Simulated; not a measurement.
# Band structure of puckered GeSe monolayer

Puckered GeSe monolayer, with a = 4.247 Å and b = 3.958 Å in the plane. These bands were calculated with the PBE functional (a plane-wave cutoff of 420 eV and 10 × 12 × 1 k-points). Zero is the top of the valence band.

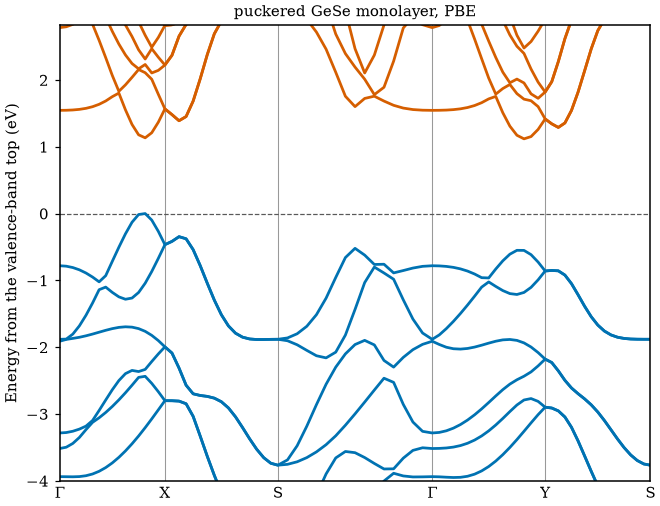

On the lines shown, the highest filled state is between X and Γ (about 19 % of the way from X), the lowest empty one between Y and Γ (about 19 % of the way from Y). The gap between them is 1.12 eV and indirect; the smallest vertical gap is 1.13 eV, between X and Γ (about 19 % of the way from X). Gaps from PBE tend to fall short of measured ones, often by a third or more. The run leaves out spin–orbit coupling, which splits some of these bands by up to a few tenths of an eV.

The run (SCF, bands and DOS, PBE-D3(BJ), GeSe, 4 atoms, k-mesh 10×12×1, cutoff 420 eV) took 32 s on 2 threads of AMD EPYC 7R13 (Zen 3), shared host.
